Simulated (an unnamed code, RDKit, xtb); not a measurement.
# Isomers of CH7NOSSi2, a sample narrowed down

A sample of isomers of CH7NOSSi2 is drawn. Aim: find which of them has the lowest free energy at 298.15 K, then its properties. The sample is small against all isomers, and the most stable one of this formula need not be in it.

The funnel: GFN2-xTB relaxations, single points with a density functional, relaxations at PBE-D3(BJ)/def2-SVP, harmonic vibrations (at GFN2-xTB), and a last energy at a higher level. All values are calculated.

## 1. Possible bonding patterns

Isomers were taken from a list of plausible structures; this is a sample, not all of them. That gives 4 candidates.

```csv
label,SMILES,spin
c018,O=CN([SiH3])[SiH2]S,singlet
c040,O=C[Si@@H](S)N[SiH3],singlet
c240,O=C[SiH2]N[SiH2]S,singlet
c464,O=C[SiH2]N([SiH3])S,singlet
```

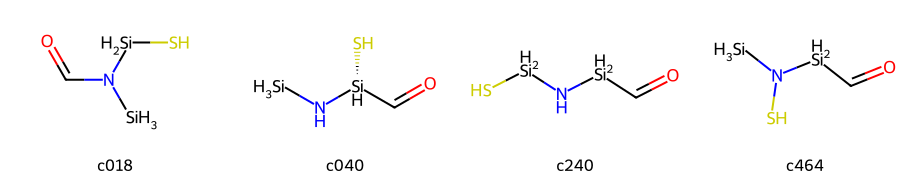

Structural formulas of the candidates.

Candidates are built by distance geometry, with a force field where one applies, in up to four conformers (letters a to d).

## 2. First filter: tight binding

All 16 starts are relaxed the same way. One of them, c040b (taken from a list of positional isomers, embedded by distance geometry and MMFF94), in full:

Contents of start.xyz:

```xyz
13
c040b
C      1.333186     2.418980     0.379067
N      0.587873    -0.436796    -0.304186
O      1.440364     2.653269    -0.853257
S     -1.621039     1.124229     1.029556
Si     0.511310     0.832278     0.816371
Si     2.174533    -1.039426    -0.342556
H      1.636507     3.109593     1.165285
H      0.991050     0.295140     2.072584
H     -1.843494     1.434702    -0.243483
H      0.436186    -0.008286    -1.211331
H      2.409721    -1.767127     0.930559
H      2.264236    -1.998625    -1.487029
H      3.182348     0.046895    -0.512284
```

Command:

```
$ xtb start.xyz --gfn 2 --opt
```

The program printed (excerpt; [...] marks lines left out):

```text
* xtb version 6.7.1
[...]
          :  # basis functions                  49          :
[...]
          :  # electrons                        36          :
[...]
          :  Hamiltonian                  GFN2-xTB          :
[...]
          :  net charge                          0          :
          :  unpaired electrons                  0          :
[...]
   *** convergence criteria satisfied after 14 iterations ***
[...]
   *** GEOMETRY OPTIMIZATION CONVERGED AFTER 52 ITERATIONS ***
[...]
   *** convergence criteria satisfied after 3 iterations ***
[...]
         ::                     SUMMARY                     ::
         :::::::::::::::::::::::::::::::::::::::::::::::::::::
         :: total energy             -19.433891930252 Eh    ::
         :: gradient norm              0.000720742839 Eh/a0 ::
         :: HOMO-LUMO gap              2.286894761840 eV    ::
         ::.................................................::
         :: SCC energy               -19.602136719440 Eh    ::
         :: -> isotropic ES            0.058976914641 Eh    ::
         :: -> anisotropic ES          0.004284375404 Eh    ::
         :: -> anisotropic XC          0.000281021312 Eh    ::
         :: -> dispersion             -0.011040350243 Eh    ::
         :: repulsion energy           0.168244789188 Eh    ::
         :: add. restraining           0.000000000000 Eh    ::
         :: total charge               0.000000000000 e     ::
         :::::::::::::::::::::::::::::::::::::::::::::::::::::
[...]
        18        2.0000           -0.3825800             -10.4105 (HOMO)
        19                         -0.2985381              -8.1236 (LUMO)
[...]
     #   Z          covCN         q      C6AA      α(0)
     1   6 C        2.651     0.096    25.843     8.317
     2   7 N        2.500    -0.423    31.069     8.278
     3   8 O        0.869    -0.306    19.886     5.979
     4  16 S        1.798    -0.398   158.604    21.197
     5  14 Si       3.586     0.508    98.127    19.039
     6  14 Si       3.672     0.491    97.562    18.927
     7   1 H        0.922     0.023     2.682     2.561
     8   1 H        0.920    -0.056     4.248     3.223
     9   1 H        0.923     0.168     1.278     1.768
    10   1 H        0.862     0.161     1.331     1.807
    11   1 H        0.920    -0.086     5.101     3.532
    12   1 H        0.916    -0.108     5.842     3.780
    13   1 H        0.920    -0.070     4.624     3.363
[...]
     #   Z sym  total        # sym  WBO       # sym  WBO       # sym  WBO
 ---------------------------------------------------------------------------
     1   6 C    3.826 --     3 O    1.969     7 H    0.947     5 Si   0.785
     2   7 N    3.311 --     5 Si   1.228    10 H    0.961     6 Si   0.910
     3   8 O    2.164 --     1 C    1.969     6 Si   0.104
     4  16 S    2.049 --     9 H    0.950     5 Si   0.933
     5  14 Si   3.885 --     2 N    1.228     4 S    0.933     8 H    0.863
                             1 C    0.785
     6  14 Si   3.722 --     2 N    0.910    11 H    0.895    13 H    0.893
                            12 H    0.891     3 O    0.104
     7   1 H    0.999 --     1 C    0.947
     8   1 H    0.997 --     5 Si   0.863
     9   1 H    0.972 --     4 S    0.950
    10   1 H    0.974 --     2 N    0.961
    11   1 H    0.992 --     6 Si   0.895
[...]
molecular dipole:
                 x           y           z       tot (Debye)
 q only:        0.206      -0.555      -0.062
   full:        0.313      -0.250       0.109       1.055
molecular quadrupole (traceless):
[...]
          | TOTAL ENERGY              -19.433891930252 Eh   |
          | GRADIENT NORM               0.000720742839 Eh/α |
          | HOMO-LUMO GAP               2.286894761840 eV   |
           -------------------------------------------------
[...]
```

## 3. The minima found

16 of the 16 relaxations converged; 3 ended on a minimum already found. 13 distinct structures remain:

```
label  start          SMILES after     spin  energy (kcal/mol)
c018d  drawn   O=CN([SiH3])[SiH2]S  singlet                0.0
c018c  drawn   O=CN([SiH3])[SiH2]S  singlet                1.0
c018b  drawn   O=CN([SiH3])[SiH2]S  singlet                1.0
c240b  drawn     O=C[SiH2]N[SiH2]S  singlet               33.5
c240d  drawn     O=C[SiH2]N[SiH2]S  singlet               34.1
c040b  drawn  O=C[Si@@H](S)N[SiH3]  singlet               37.8
c240c  drawn     O=C[SiH2]N[SiH2]S  singlet               38.3
c040c  drawn  O=C[Si@@H](S)N[SiH3]  singlet               38.6
c040d  drawn  O=C[Si@@H](S)N[SiH3]  singlet               39.5
c040a  drawn  O=C[Si@@H](S)N[SiH3]  singlet               39.6
c464b  drawn   O=C[SiH2]N([SiH3])S  singlet               63.2
c464c  drawn   O=C[SiH2]N([SiH3])S  singlet               64.1
c464a  drawn   O=C[SiH2]N([SiH3])S  singlet               64.2
```

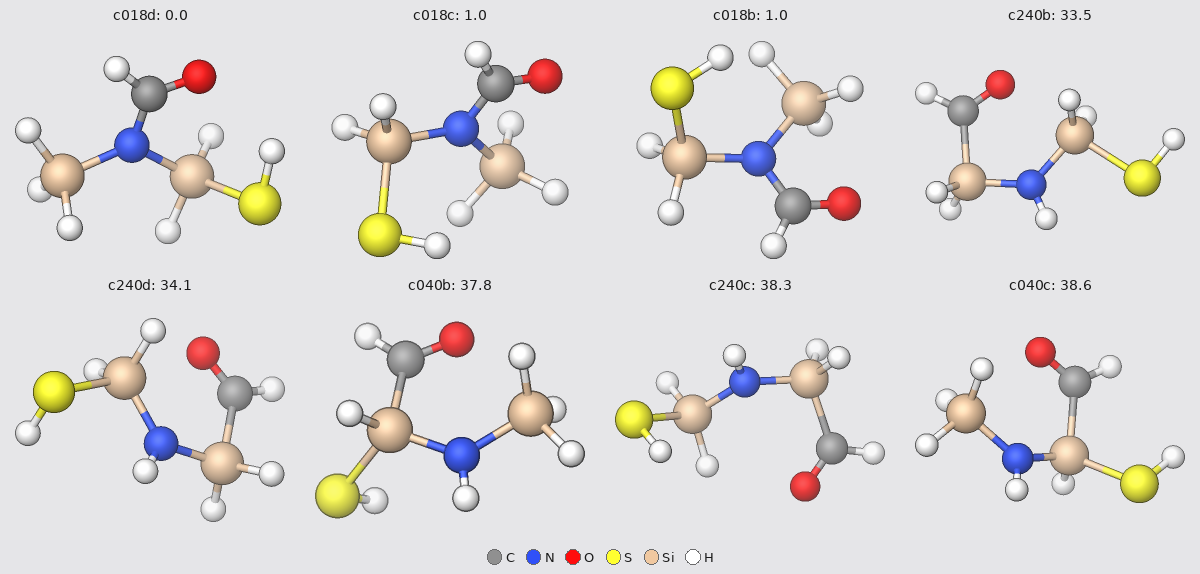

The 8 lowest minima that did not fall apart, with their GFN2-xTB energies in kcal/mol.

## 4. Screening with a density functional

A choice of the minima (the low ones first, few conformers of a pattern, up to a cap) and the lowest that fell apart get a single point at r2SCAN-D4/def2-SVP on the tight-binding geometry, and one at HF/STO-3G for comparison. The lowest singlets are also tried as triplets at the same geometry (label ending in t). Within 40 kcal/mol but not screened, among others: c018b, c240c, c040d, c040a. The first, c018d:

Contents of input.yaml:

```yaml
crystal:
  periodic: [false, false, false]
  atoms:
    - symbol: C
      position_ang: [1.402916, 0.749500, 1.715784]
    - symbol: "N"
      position_ang: [2.172551, 0.687796, 0.628759]
    - symbol: O
      position_ang: [0.430516, 0.031597, 1.833740]
    - symbol: S
      position_ang: [-0.357997, 0.003630, -1.282368]
    - symbol: Si
      position_ang: [3.543177, 1.729975, 0.317397]
    - symbol: Si
      position_ang: [1.511015, -0.573506, -0.437425]
    - symbol: H
      position_ang: [1.691203, 1.481934, 2.481194]
    - symbol: H
      position_ang: [3.741445, 2.486821, 1.550468]
    - symbol: H
      position_ang: [4.663464, 0.840503, 0.024431]
    - symbol: H
      position_ang: [3.194233, 2.590090, -0.810240]
    - symbol: H
      position_ang: [1.476329, -1.831800, 0.280602]
    - symbol: H
      position_ang: [2.424255, -0.556858, -1.569006]
    - symbol: H
      position_ang: [-1.014535, 0.096678, -0.138594]
basis:
  gaussian:
    orbitals: def2-SVP
magnetization:
  spin_polarized: false
hamiltonian:
  xc: {name: r2SCAN}
  dispersion: d4
scf:
  lower_state_search: "off"
output: {orbitals: {seedname: orbitals}}
```

Command:

```
$ dft run input.yaml --threads 2 --pin off --max-ram 5220MiB --events-out events.jsonl --progress --plain --runs-dir runs
```

The program printed (excerpt; [...] marks lines left out):

```text
Warning: RAYON_NUM_THREADS=2 ignored (pool sized by the plan → 2); use --threads N
Functional definition: r2SCAN
  name "r2SCAN"
[...]
1476 factors; their error is unknown
[...]
mean field -31264.09632012 eV, -1148.9343481988 hartree, gradient 6.0e-6 eV, S^2 0.000000; 0 other end points of the search recorded, 0 dependent functions left out
reference -31264.09633085 eV, -1148.9343485930 hartree; 36, 36 occupied and 95, 95 virtual orbitals, 1476 factors
Total energy: -31264.19746765 eV, -1148.9380653018 hartree
Checks for a lower state left out: stability, starts, cluster_reference, orbital_swaps, neighbouring_geometries, increment
```

It took 1.5 s on 2 threads of Intel Xeon 6975P-C (Granite Rapids), shared host.

Relative energies in kcal/mol, each column from its lowest structure that stays in one piece:

```
 label                SMILES     spin  GFN2-xTB  HF/STO-3G  r2SCAN-D4/def2-SVP
 c018d   O=CN([SiH3])[SiH2]S  singlet       0.0        0.0                 0.0
 c018c   O=CN([SiH3])[SiH2]S  singlet       1.0        3.8                 4.1
 c040b  O=C[Si@@H](S)N[SiH3]  singlet      37.8       11.5                15.8
 c240d     O=C[SiH2]N[SiH2]S  singlet      34.1       15.9                18.0
 c040c  O=C[Si@@H](S)N[SiH3]  singlet      38.6       12.8                19.2
 c240b     O=C[SiH2]N[SiH2]S  singlet      33.5       16.8                19.9
c040bt  O=C[Si@@H](S)N[SiH3]  triplet         –          –                70.9
c018dt   O=CN([SiH3])[SiH2]S  triplet         –          –               115.3
```

Measured from c018d, GFN2-xTB misplaces c040b by 22 kcal/mol against r2SCAN-D4/def2-SVP, so minima dropped on its energies alone could hide the lowest isomer.

## 5. Relaxing the best candidates

3 candidates are relaxed at PBE-D3(BJ)/def2-SVP (chosen among the lowest in one piece, one conformer a pattern). The first, c018d:

Contents of input.yaml:

```yaml
crystal:
  periodic: [false, false, false]
  atoms:
    - {symbol: C, position_ang: [1.402916, 0.749500, 1.715784]}
    - {symbol: N, position_ang: [2.172551, 0.687796, 0.628759]}
    - {symbol: O, position_ang: [0.430516, 0.031597, 1.833740]}
    - {symbol: S, position_ang: [-0.357997, 0.003630, -1.282368]}
    - {symbol: Si, position_ang: [3.543177, 1.729975, 0.317397]}
    - {symbol: Si, position_ang: [1.511015, -0.573506, -0.437425]}
    - {symbol: H, position_ang: [1.691203, 1.481934, 2.481194]}
    - {symbol: H, position_ang: [3.741445, 2.486821, 1.550468]}
    - {symbol: H, position_ang: [4.663464, 0.840503, 0.024431]}
    - {symbol: H, position_ang: [3.194233, 2.590090, -0.810240]}
    - {symbol: H, position_ang: [1.476329, -1.831800, 0.280602]}
    - {symbol: H, position_ang: [2.424255, -0.556858, -1.569006]}
    - {symbol: H, position_ang: [-1.014535, 0.096678, -0.138594]}
basis:
  gaussian: {orbitals: def2-SVP}
total_charge: 0
magnetization: {spin_polarized: false, initial_magnetization: 0}
hamiltonian: {xc: pbe, dispersion: d3bj}
scf: {lower_state_search: "off"}
relax: {f_tol: 0.006}
```

Command:

```
$ dft run input.yaml --threads 2 --pin off --max-ram 5220MiB --events-out events.jsonl --progress --plain --runs-dir runs
```

The program printed (excerpt; [...] marks lines left out):

```text
Warning: RAYON_NUM_THREADS=2 ignored (pool sized by the plan → 2); use --threads N
[...]
Functional definition: PBE
  name "PBE"
[...]
1476 factors; their error is unknown
[...]
mean field -31250.21700464 eV, -1148.4242927625 hartree, gradient 9.6e-7 eV, S^2 0.000000; 0 other end points of the search recorded, 0 dependent functions left out
[...]
reference -31250.21704201 eV, -1148.4242941360 hartree; 36, 36 occupied and 95, 95 virtual orbitals, 1476 factors
relax step   1: F+E_penalty+E_count = -31250.61135732 eV  Δ(F+E_penalty+E_count) = +0.000e0 eV  max|allowed force component| = 1.505e0 eV/Å  Δτ_max = 0.0000 Å  (20 SCF iters, accepted)
[...]
relax step   5: F+E_penalty+E_count = -31250.90261954 eV  Δ(F+E_penalty+E_count) = -2.225e-2 eV  max|allowed force component| = 2.091e-1 eV/Å  Δτ_max = 0.0665 Å  (20 SCF iters, accepted)
[...]
Atom 4 at     3.561631     1.697787     0.326454 Å, force     0.002924     0.001898     0.000238 eV/Å
Atom 5 at     1.468841    -0.535926    -0.514610 Å, force    -0.000795    -0.000501    -0.000017 eV/Å
Atom 6 at     1.725237     1.517551     2.554605 Å, force    -0.001177    -0.000655    -0.000641 eV/Å
Atom 7 at     3.750158     2.565735     1.536768 Å, force    -0.000763    -0.000525    -0.000224 eV/Å
Atom 8 at     4.765009     0.826325     0.113837 Å, force    -0.000414     0.000403     0.000073 eV/Å
Atom 9 at     3.336934     2.540113    -0.894958 Å, force    -0.000670    -0.000696     0.000422 eV/Å
Atom 10 at     1.502793    -1.877314     0.146848 Å, force     0.000055    -0.000159    -0.000307 eV/Å
Atom 11 at     2.424472    -0.484390    -1.670846 Å, force    -0.000029    -0.000135     0.000592 eV/Å
Atom 12 at    -1.017854    -0.099821    -0.078509 Å, force     0.001178     0.000125    -0.001123 eV/Å
Dipole moment:     0.479790     0.218268     0.038381 e Å
Checks for a lower state left out: stability, starts, cluster_reference, orbital_swaps, neighbouring_geometries, increment
```

It took 21 s on 2 threads of Intel Xeon 6975P-C (Granite Rapids), shared host.

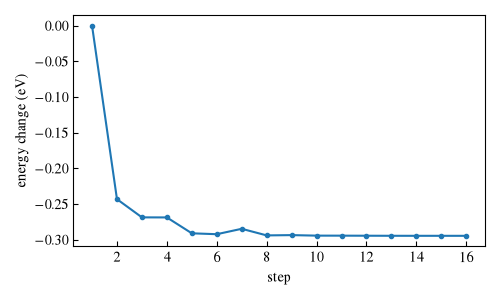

Energy along the run, all evaluated steps.

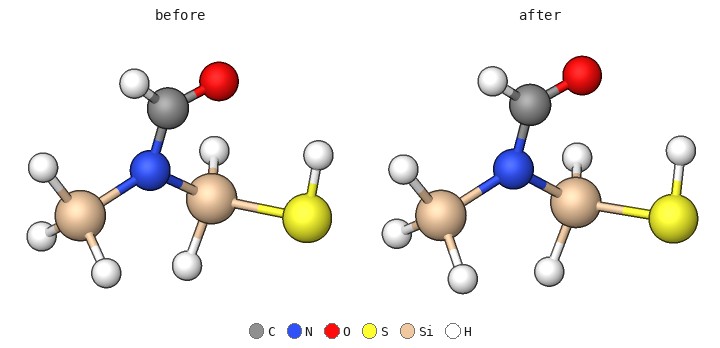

Before and after, at one scale.

After the run. Bond lengths: C1–N2 1.380 Å, C1–O3 1.228 Å, N2–Si5 1.786 Å, N2–Si6 1.810 Å, S4–Si6 2.143 Å, C1–H7 1.124 Å, Si5–H8 1.501 Å, Si5–H9 1.501 Å, Si5–H10 1.501 Å, Si6–H11 1.496 Å, Si6–H12 1.501 Å, S4–H13 1.365 Å. Some angles: C1–N2–Si5 123.9°, C1–N2–Si6 112.1°, Si5–N2–Si6 123.9°, N2–C1–O3 122.6°, N2–Si6–S4 113.4°, N2–C1–H7 115.1°, O3–C1–H7 122.3°, N2–Si5–H8 106.5°, N2–Si5–H9 109.9°, N2–Si5–H10 110.1°.

(Part 1 of 2 ends here.)
